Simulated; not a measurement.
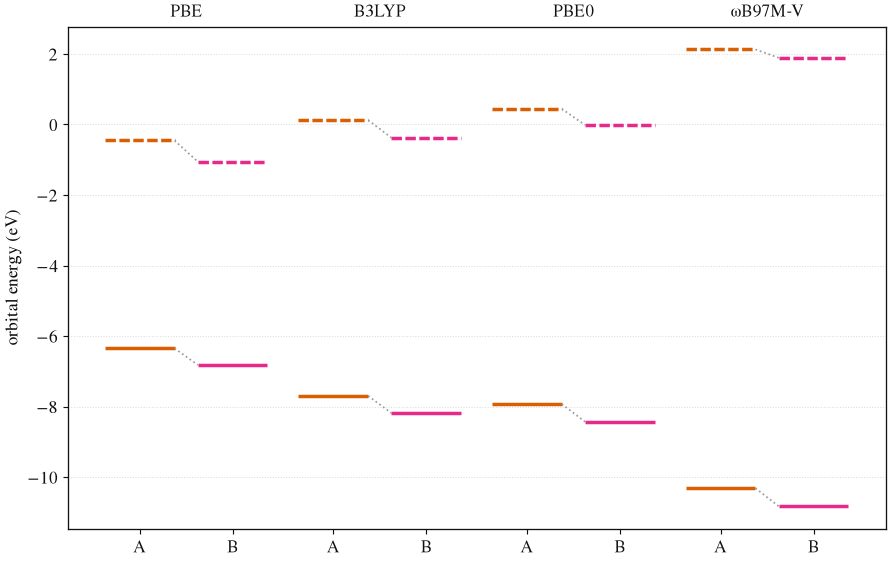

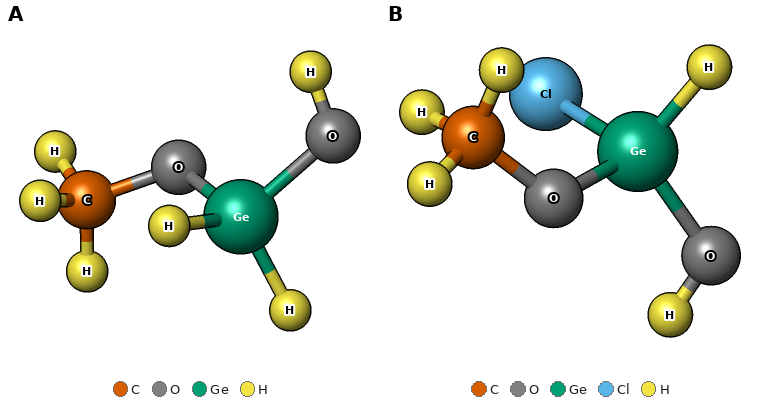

One change: A, CH₆GeO₂ (SMILES C[O][GeH2][OH]), becomes B, CH₅ClGeO₂ (SMILES C[O][Ge@@H]([OH])[Cl]). H on Ge is replaced by Cl. HOMO (solid) and LUMO (dashed) computed in def2-TZVPP at PBE0-D4/def2-TZVP geometries, both minima by their frequencies, gas phase. Empty levels above zero depend strongly on the basis.

Q: What does the change do to HOMO and LUMO?

A: PBE: the HOMO falls by 0.47 eV, the LUMO falls by 0.60 eV, and the separation goes from 5.90 to 5.76 eV. B3LYP: the HOMO falls by 0.49 eV, the LUMO falls by 0.50 eV, and the separation goes from 7.82 to 7.81 eV. PBE0: the HOMO falls by 0.50 eV, the LUMO falls by 0.46 eV, and the separation goes from 8.37 to 8.42 eV. ωB97M-V: the HOMO falls by 0.51 eV, the LUMO falls by 0.24 eV, and the separation goes from 12.44 to 12.72 eV.

Q: Do the functionals agree on the effect?

A: They agree on the direction for both levels; the HOMO shift lies between −0.51 and −0.47 eV and the LUMO shift between −0.60 and −0.24 eV, while the separations themselves differ by up to 7.0 eV between functionals.

Known limits of this run: one conformer of each flexible molecule.
